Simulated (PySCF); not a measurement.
# C5H11B: a tour of settings

Which settings matter for C5H11B (`C=CCB(C)C`)?

Computed with PySCF 2.14.0, with density-fitted response routines of our own, on a single molecule in the gas phase. Atoms count from 0, in the outputs and in this text.

## (1) Starting geometry

17 atoms, charge 0, multiplicity 1; geometry from: GFN2-xTB.

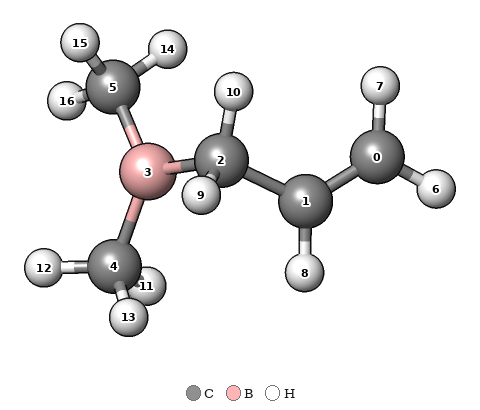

The starting geometry (carbon grey, boron pink, hydrogen white), atoms numbered.

## (2) Ultraviolet spectrum: PBE0/6-311+G(2d,p)

The job: settings as JSON, then the geometry in Å.

```
{"job": {"kind": "uv", "xc": "PBE0", "basis": "6-311+G(2d,p)", "nstates": 6, "ntriplets": 2, "tda": false, "grid": 3}, "charge": 0, "multiplicity": 1}
C      2.615512    -0.246766    -0.130659
C      1.493303    -0.809980     0.277727
C      0.492960    -0.156866     1.182827
B     -0.819760     0.169574     0.344021
C     -1.687596    -1.003578    -0.248620
C     -1.197011     1.673261     0.066326
H      3.299331    -0.749153    -0.794065
H      2.903121     0.741579     0.189256
H      1.230386    -1.802641    -0.063824
H      0.260170    -0.859885     1.987156
H      0.940994     0.730477     1.631586
H     -1.454814    -1.105809    -1.309813
H     -2.755594    -0.799346    -0.196213
H     -1.506249    -1.972535     0.210914
H     -0.358490     2.201501    -0.386288
H     -1.401079     2.194919     1.001389
H     -2.062184     1.807278    -0.578350
```

With the program's defaults for keys left out, this is: TDDFT PBE0/6-311+G(2d,p), vertical, gas phase, core orbitals frozen in the response.

On the command line:

```bash
$ OMP_NUM_THREADS=1 python probes_run.py task.json out
```

The driver reads the jobs from task.json and runs them one after another.

The log of the run:

```text
coarse grid: 13336 points
cycle   1  E = -221.7042688393  dE =  3.970e-01  |g| = 5.369e-01  |ddm| = 3.240e+00
cycle   2  E = -221.6959229532  dE =  8.346e-03  |g| = 5.712e-01  |ddm| = 8.925e-01
cycle   3  E = -221.7820351496  dE = -8.611e-02  |g| = 2.498e-02  |ddm| = 5.227e-01
cycle   4  E = -221.7820856768  dE = -5.053e-05  |g| = 2.167e-02  |ddm| = 4.761e-02
cycle   5  E = -221.7821968553  dE = -1.112e-04  |g| = 6.495e-03  |ddm| = 2.327e-02
cycle   6  E = -221.7822074195  dE = -1.056e-05  |g| = 1.135e-03  |ddm| = 5.625e-03
cycle   7  E = -221.7822077599  dE = -3.404e-07  |g| = 2.427e-04  |ddm| = 1.372e-03
final grid: 192528 points
cycle   8  E = -221.7695756798  dE = -6.502e-05  |g| = 8.288e-03  |ddm| = 6.035e-02
cycle   9  E = -221.7695726189  dE =  3.061e-06  |g| = 8.950e-03  |ddm| = 1.356e-02
cycle  10  E = -221.7695929958  dE = -2.038e-05  |g| = 8.003e-04  |ddm| = 7.437e-03
cycle  11  E = -221.7695931282  dE = -1.324e-07  |g| = 3.476e-04  |ddm| = 7.877e-04
cycle  12  E = -221.7695931585  dE = -3.035e-08  |g| = 5.477e-05  |ddm| = 2.863e-04
cycle  13  E = -221.7695931593  dE = -7.731e-10  |g| = 1.056e-05  |ddm| = 7.254e-05
converged SCF energy = -221.7695931593

Static polarisability (au): isotropic 75.456, principal 63.258 73.214 89.895

Singlet excitations
state   eV       nm        f      main configurations
  1   5.2954    234.1   0.05280   H->L 0.92
  2   6.2007    200.0   0.00279   H->L+1 0.92
  3   6.3333    195.8   0.00025   H-1->L 0.96
  4   6.6940    185.2   0.00118   H->L+2 0.59, H->L+3 0.36
  5   6.7908    182.6   0.14644   H->L+3 0.54, H->L+2 0.33
  6   6.8920    179.9   0.03027   H->L+4 0.68, H-2->L 0.15

Triplet excitations (Tamm-Dancoff, eV): 4.1849 5.2314
```

It took 45 s on 1 thread of Intel Xeon Platinum 8488C, shared host; peak memory 0.87 GiB.

Frontier orbitals and where they lie:

```
orbital     eV                      atoms
 HOMO−3  -9.76  C1 21 %, C2 16 %, C0 14 %
 HOMO−2  -9.00  C2 21 %, C1 17 %, B3 16 %
 HOMO−1  -8.64  C4 27 %, B3 27 %, C5 22 %
   HOMO  -7.06  C0 41 %, C1 28 %, C2 12 %
   LUMO  -0.54   B3 48 %, C0 11 %, C2 9 %
 LUMO+1   0.08  B3 44 %, C4 13 %, C5 11 %
 LUMO+2   0.54  B3 38 %, C0 16 %, C5 14 %
```

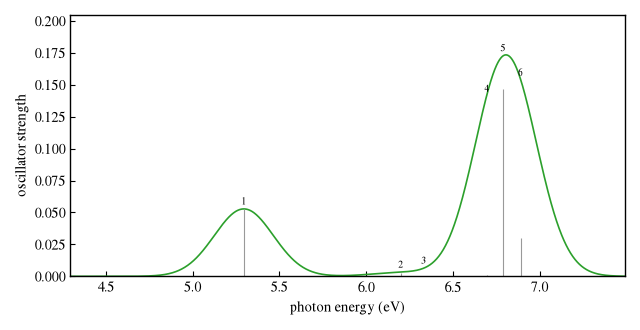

Absorption spectrum from the 6 singlet states computed; above the last one it falls off for lack of states. Lines are broadened to a width of 0.40 eV (Gaussian).

Ground-state properties from the same run:

```csv
property,computed
dipole moment (D),0.50
polarisability (Å³),11.18
HOMO–LUMO gap (eV),6.52
−ε(HOMO) (eV),7.06
```

## (3) Nuclear shieldings: B97-D/pcSseg-1

The job, as its differences from that of step 2:

```diff
@@ -1,2 +1,2 @@
-{"job": {"kind": "uv", "xc": "PBE0", "basis": "6-311+G(2d,p)", "nstates": 6, "ntriplets": 2, "tda": false, "grid": 3}, "charge": 0, "multiplicity": 1}
+{"job": {"kind": "nmr", "xc": "B97-D", "basis": "pcSseg-1", "pop": true, "grid": 1}, "charge": 0, "multiplicity": 1}
 C      2.615512    -0.246766    -0.130659
```

Level: GIAO B97-D/pcSseg-1 NMR shielding, non-relativistic, gas phase.

The log of the run:

```text
final grid: 58272 points
cycle   1  E = -221.6506643240  dE =  2.395e-01  |g| = 7.125e-01  |ddm| = 3.543e+00
cycle   2  E = -221.5188619527  dE =  1.318e-01  |g| = 9.822e-01  |ddm| = 1.620e+00
cycle   3  E = -221.7909322922  dE = -2.721e-01  |g| = 5.277e-02  |ddm| = 1.046e+00
cycle   4  E = -221.7911097831  dE = -1.775e-04  |g| = 4.665e-02  |ddm| = 9.088e-02
cycle   5  E = -221.7916557619  dE = -5.460e-04  |g| = 1.437e-02  |ddm| = 4.629e-02
cycle   6  E = -221.7917131370  dE = -5.738e-05  |g| = 2.348e-03  |ddm| = 1.508e-02
cycle   7  E = -221.7917145752  dE = -1.438e-06  |g| = 5.042e-04  |ddm| = 2.745e-03
cycle   8  E = -221.7917146425  dE = -6.725e-08  |g| = 1.881e-04  |ddm| = 8.224e-04
cycle   9  E = -221.7917146525  dE = -1.005e-08  |g| = 5.126e-05  |ddm| = 2.487e-04
cycle  10  E = -221.7917146532  dE = -6.805e-10  |g| = 1.148e-05  |ddm| = 5.764e-05
converged SCF energy = -221.7917146532

GIAO shielding tensors (ppm)
atom      isotropic    diamagn.    paramagn.     s11        s22        s33       span
  0 C       68.004     253.335    -185.331    -34.357     88.057    150.313    184.669
  1 C       46.476     257.581    -211.105    -62.565     49.275    152.718    215.283
  2 C      137.761     251.027    -113.267    114.086    144.106    155.090     41.004
  3 B       17.709     190.402    -172.693    -40.466    -20.633    114.226    154.692
  4 C      167.809     251.684     -83.874    151.902    168.649    182.877     30.974
  5 C      168.420     251.380     -82.960    153.733    169.077    182.452     28.719
  6 H       26.871      29.919      -3.048     24.024     25.835     30.753      6.729
  7 H       26.704      32.342      -5.639     23.773     26.178     30.160      6.386
  8 H       25.780      33.511      -7.731     23.689     24.597     29.055      5.366
  9 H       29.412      31.091      -1.679     26.772     28.128     33.336      6.564
 10 H       29.486      33.629      -4.143     27.645     29.503     31.310      3.666
 11 H       31.040      31.725      -0.685     28.056     29.419     35.645      7.589
 12 H       30.796      30.267       0.529     27.043     29.812     35.532      8.490
 13 H       30.797      31.984      -1.187     27.146     30.190     35.056      7.910
 14 H       30.896      32.300      -1.404     27.353     30.029     35.306      7.953
 15 H       31.074      30.308       0.766     27.373     29.818     36.032      8.658
 16 H       30.994      31.239      -0.245     27.339     30.043     35.601      8.262
```

Wall time 26 s (1 thread of Intel Xeon Platinum 8488C, shared host); peak memory 0.77 GiB.

The references, computed at this level on geometries of the same kind, shield at (ppm): 1H TMS 31.85, 13C TMS 181.8, 11B BF3·OEt2 97.6. Their shielding less the atom's gives the shift. The references are single molecules in the gas phase. Atoms listed in one row are averaged.

```csv
atoms,environment,σ (ppm),δ (ppm)
C1,alkene CH,46.5,135.3
C0,terminal =CH2 carbon,68.0,113.8
C2,allylic sp3 CH2 bonded to B,137.8,44.0
"C4, C5",methyl carbon bonded to B,168.1,13.7
H8,hydrogen on an alkene CH,25.78,6.07
H7,hydrogen on a terminal =CH2 carbon,26.70,5.15
H6,hydrogen on a terminal =CH2 carbon,26.87,4.98
"H9, H10",hydrogen on an allylic sp3 CH2 bonded to B,29.45,2.40
"H11, H12, H13, H14, H15, H16",hydrogen on a methyl carbon bonded to B,30.93,0.92
B3,boron bonded to 3 C,17.7,79.9
```

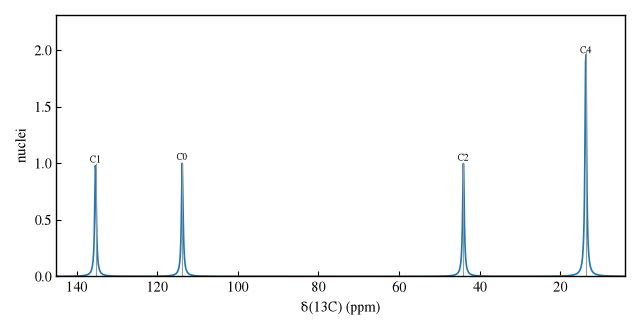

13C lines at the computed shifts, without couplings. Lines are broadened to a width of 0.49 ppm (Lorentzian).

Charges from the same density, by scheme (e):

```csv
atoms,Mulliken,IAO,Hirshfeld,ESP fit
C0,-0.09,-0.33,-0.10,-0.54
C1,-0.27,-0.11,-0.02,0.10
C2,-0.24,-0.40,-0.13,-0.49
B3,0.34,0.37,0.21,0.70
"C4, C5",-0.39,-0.56,-0.17,-0.66
```

Hirshfeld charges:

C0 -0.10; C1 -0.02; C2 -0.13; B3 0.21; C4 -0.17; C5 -0.17; H6 0.03; H7 0.03; H8 0.04; H9 0.04; H10 0.03; H11 0.04; H12 0.04; H13 0.03; H14 0.04; H15 0.04; H16 0.03

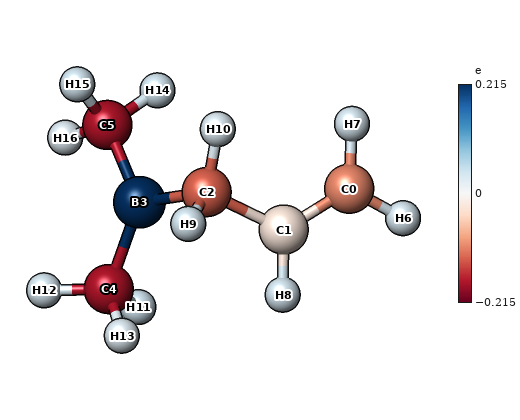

Hirshfeld charges, as colours on the atoms.

Mayer bond orders: C0–C1 1.98, C1–C2 1.05, C2–B3 0.96, B3–C4 1.09, B3–C5 1.08.

## (4) NMR shieldings: PW91/6-311+G(2d,p)

The job, as its differences from that of step 3:

```diff
@@ -1,2 +1,2 @@
-{"job": {"kind": "nmr", "xc": "B97-D", "basis": "pcSseg-1", "pop": true, "grid": 1}, "charge": 0, "multiplicity": 1}
+{"job": {"kind": "nmr", "xc": "PW91", "basis": "6-311+G(2d,p)", "pop": false, "grid": 3, "scf": {"conv": 1e-11}}, "charge": 0, "multiplicity": 1}
 C      2.615512    -0.246766    -0.130659
```

Level: GIAO PW91/6-311+G(2d,p) NMR shielding, non-relativistic, gas phase.

The log of the run:

```text
final grid: 192528 points
cycle   1  E = -221.7763222019  dE =  2.555e-01  |g| = 7.707e-01  |ddm| = 3.346e+00
cycle   2  E = -221.5653579030  dE =  2.110e-01  |g| = 1.147e+00  |ddm| = 1.807e+00
cycle   3  E = -221.9367917732  dE = -3.714e-01  |g| = 8.146e-02  |ddm| = 1.344e+00
cycle   4  E = -221.9369241003  dE = -1.323e-04  |g| = 8.113e-02  |ddm| = 1.628e-01
cycle   5  E = -221.9385626042  dE = -1.639e-03  |g| = 2.312e-02  |ddm| = 7.587e-02
cycle   6  E = -221.9387088004  dE = -1.462e-04  |g| = 3.359e-03  |ddm| = 2.552e-02
cycle   7  E = -221.9387116284  dE = -2.828e-06  |g| = 7.707e-04  |ddm| = 5.144e-03
cycle   8  E = -221.9387117663  dE = -1.379e-07  |g| = 3.043e-04  |ddm| = 1.758e-03
cycle   9  E = -221.9387117902  dE = -2.386e-08  |g| = 8.963e-05  |ddm| = 3.683e-04
cycle  10  E = -221.9387117924  dE = -2.237e-09  |g| = 2.396e-05  |ddm| = 1.337e-04
cycle  11  E = -221.9387117926  dE = -1.675e-10  |g| = 5.761e-06  |ddm| = 3.619e-05
cycle  12  E = -221.9387117926  dE = -8.640e-12  |g| = 2.225e-06  |ddm| = 1.143e-05
converged SCF energy = -221.9387117926

GIAO shielding tensors (ppm)
atom      isotropic    diamagn.    paramagn.     s11        s22        s33       span
  0 C       69.618     255.260    -185.642    -33.242     87.947    154.148    187.389
  1 C       45.286     255.865    -210.579    -65.687     46.438    155.106    220.793
  2 C      137.674     243.650    -105.977    112.133    144.723    156.166     44.033
  3 B       12.978     187.784    -174.806    -48.180    -27.995    115.108    163.288
  4 C      170.026     248.608     -78.581    151.891    171.765    186.423     34.532
  5 C      170.788     247.702     -76.915    154.338    172.371    185.655     31.317
  6 H       26.893      30.589      -3.695     24.193     25.937     30.550      6.356
  7 H       26.727      32.614      -5.888     23.779     26.362     30.040      6.261
  8 H       25.553      32.131      -6.578     23.196     24.523     28.939      5.743
  9 H       29.318      30.576      -1.258     26.707     28.278     32.970      6.263
 10 H       29.286      32.881      -3.595     27.599     29.562     30.697      3.098
 11 H       31.188      30.995       0.194     28.257     29.760     35.548      7.290
 12 H       30.916      30.762       0.154     27.185     30.240     35.323      8.138
 13 H       30.867      31.748      -0.881     27.271     30.455     34.874      7.603
 14 H       31.023      31.419      -0.397     27.504     30.342     35.222      7.719
 15 H       31.231      30.556       0.675     27.560     30.175     35.960      8.400
 16 H       31.052      31.410      -0.358     27.507     30.366     35.282      7.775
```

Wall time 76 s (1 thread of Intel Xeon Platinum 8488C, shared host); peak memory 0.75 GiB.

This run: δ C1 138.9, C0 114.5, C2 46.5, C4 13.7, H8 6.38, H7 5.21 ppm (means over like atoms).

[end of part 1 of 2]
